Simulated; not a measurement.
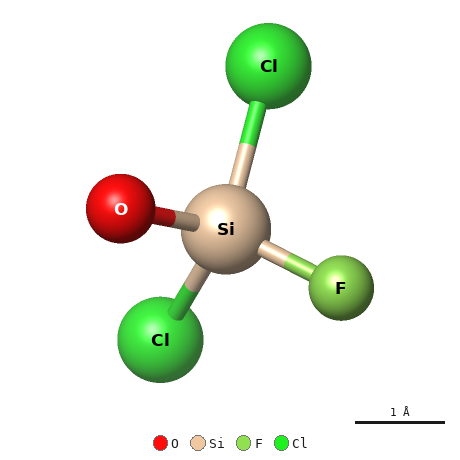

The structure as it stands in the input.

The calculation was set up as follows.

```yaml
crystal:
  periodic: [false, false, false]
  atoms:
    - {symbol: O, position_ang: [1.205179, -1.120893, 0.351019]}
    - {symbol: Si, position_ang: [0.001992, -0.037316, 0.071864]}
    - {symbol: F, position_ang: [-0.944508, 0.175525, 1.311101]}
    - {symbol: Cl, position_ang: [-1.088599, -0.815843, -1.428500]}
    - {symbol: Cl, position_ang: [0.875736, 1.725026, -0.346984]}
basis:
  gaussian: {orbitals: "6-31G*"}
magnetization: {spin_polarized: true, initial_magnetization: 1}
hamiltonian: {xc: {name: r2SCAN}}
md: {timestep: 2 fs, n_steps: 50, ensemble: nvt_nose_hoover, temperature: 1500, initial_velocities: maxwell_boltzmann, seed: 459}
```

It was started with:

```sh
dft run in.yaml --threads 4 --pin off --events-out ev --progress --plain --max-ram 10444MiB
```

Result (its end):

```
mean field -37684.04762124 eV, -1384.8632069158 hartree, gradient 6.9e-6 eV, S^2 0.754467; 4 other end points of the search recorded, 0 dependent functions left out
the calculation of the forces begins
reference -37684.04763126 eV, -1384.8632072837 hartree; 33, 32 occupied and 54, 55 virtual orbitals, 915 factors
md step    50: t =   100.00 fs  T =  1389.8 K  F+E_penalty+E_count = -37684.04762124 eV  E_kin = 0.538945 eV  conserved = -37683.68598625 eV  (106 SCF iters)
Total energy: -37684.04763126 eV, -1384.8632072837 hartree
Atom 0 at     1.207261    -1.098811     0.202772 Å, force    -0.158620    -0.106218     0.566587 eV/Å
Atom 1 at    -0.081433    -0.084095     0.131348 Å, force     1.556234     1.723345    -0.858674 eV/Å
Atom 2 at    -0.982651     0.267007     1.390012 Å, force    -0.044198    -0.437417    -0.156084 eV/Å
Atom 3 at    -1.049178    -0.860177    -1.458346 Å, force    -0.537407     0.002894     0.075493 eV/Å
Atom 4 at     0.921910     1.747428    -0.339648 Å, force    -0.816009    -1.182604     0.372679 eV/Å
Dipole moment:    -0.250600    -0.062802     0.012207 e Å
```

Self-consistency was reached.

Run time: the run behind this (5 atoms in its input) took 3.7 min (wall time) on 4 threads of Arm Neoverse V2. The host was shared, so the time is rough. The program was a development build.
